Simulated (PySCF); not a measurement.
# C3H11NOSi2: what the fields show

The calculation's input:

```
{"job": {"kind": "nmr", "xc": "BHandHLYP", "basis": "pcSseg-1", "every": 1, "pop": false}, "charge": 0, "multiplicity": 1}
O      2.860175     0.749127    -0.390239
Si     1.425910     0.486269     0.335201
C      1.039117    -1.352794     0.154784
Si    -0.817060    -1.620013     0.392496
C     -1.693195    -0.217015    -0.545773
C     -1.196586     1.166842    -0.136570
N      0.196738     1.364576    -0.520910
H      3.170028     1.630519    -0.572442
H      1.533070     0.870875     1.754643
H      1.616463    -1.936875     0.866415
H      1.338957    -1.687424    -0.835994
H     -1.178847    -1.531416     1.816537
H     -1.261342    -2.919041    -0.132522
H     -1.535787    -0.327488    -1.619033
H     -2.770317    -0.256866    -0.378625
H     -1.796471     1.929076    -0.648449
H     -1.344242     1.302642     0.945215
H      0.379959     2.360374    -0.501035
```

Command:

```sh
OMP_NUM_THREADS=1 python ens_run.py task.json out
```

Geometry: GFN2-xTB, coordinate held.

All numbers below come from BHandHLYP/pcSseg-1, SCF density, gas phase, non-relativistic in PySCF.

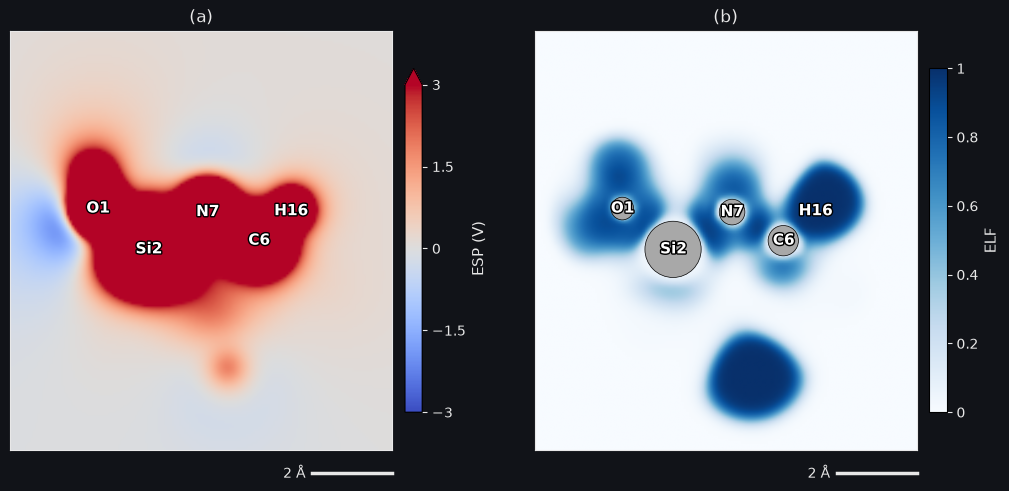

Figure 1. (a) molecular electrostatic potential; (b) electron localisation function on the plane of atoms Si2, N7 and C6. Grey discs cover the atomic cores in the ELF map.

What does the map show?

The section cuts through O, Si, C, N and H sites.
C–N (1.46 Å): the ELF peaks at about 0.95 between the atoms: a covalent bond.
Si–O (1.63 Å): the ELF peaks at about 0.90 between the atoms: a shared but strongly polarised pair.
Si–N (1.74 Å): the ELF peaks at about 0.95 between the atoms (a shared but strongly polarised pair).
The ELF also peaks beside O1, away from the bonds: lone-pair regions.
In this plane, outside the dense part of the molecule, the potential is most negative (−1.9 V) near O1.

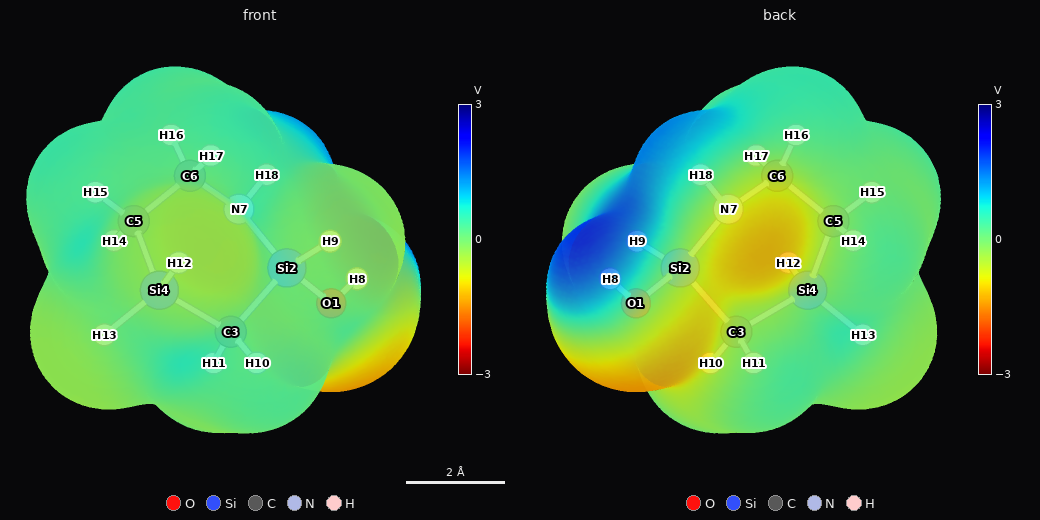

Figure 2. The electrostatic potential painted on the density surface at 0.001 e/bohr³, seen from the front and from behind; red is negative and blue positive.

Which sites attract a positive test charge, and which a negative one?

A positive charge is drawn to the negative regions and a negative charge to the positive ones. The most negative region (about −1.4 V, or −32 kcal/mol for a unit charge) lies over O1, the most positive (about +2.1 V, or +48 kcal/mol for a unit charge) over H8. O1 is a likely acceptor of a hydrogen bond.

How polar is the molecule by this calculation?

Its dipole moment is 2.15 D.

The BHandHLYP/pcSseg-1 NMR shielding run behind this (18 atoms in its input) took 27 s on one thread of Arm Neoverse V2, with a peak memory of 0.84 GiB. The host was shared with other jobs.
